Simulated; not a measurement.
# How the atoms of HfSeS vibrate

A single layer of HfSeS with a hexagonal cell, 3.0 Å from its lowest to its highest nuclei. Drawn are three of the zone-centre modes. The arrows give direction and relative size of each atom's displacement. Modes computed with LDA by linear response (a plane-wave cutoff of 420 eV and 12 × 12 × 1 k-points).

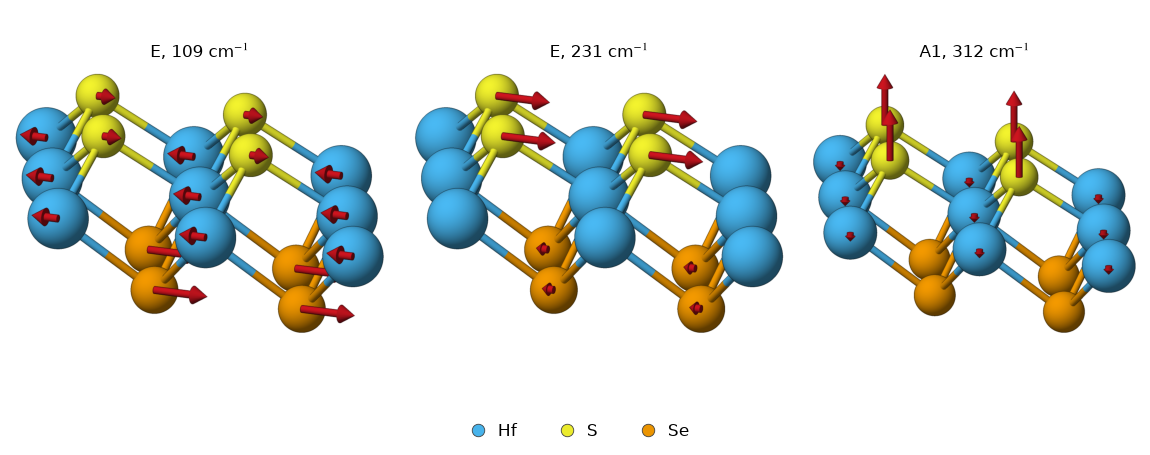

The E mode at 109 cm⁻¹ is twofold, so the motion can also point elsewhere; in it Se has 62 % of the kinetic energy. The E mode at 231 cm⁻¹ is twofold, so the motion can also point elsewhere; in it S has 86 % of the kinetic energy. The A1 mode at 312 cm⁻¹: only Hf and S atoms move.

The run (DFPT phonons, LDA, HfSeS, 3 atoms, k-mesh 12×12×1, cutoff 420 eV) took 59 s on 8 threads of Arm Neoverse V1, shared host.
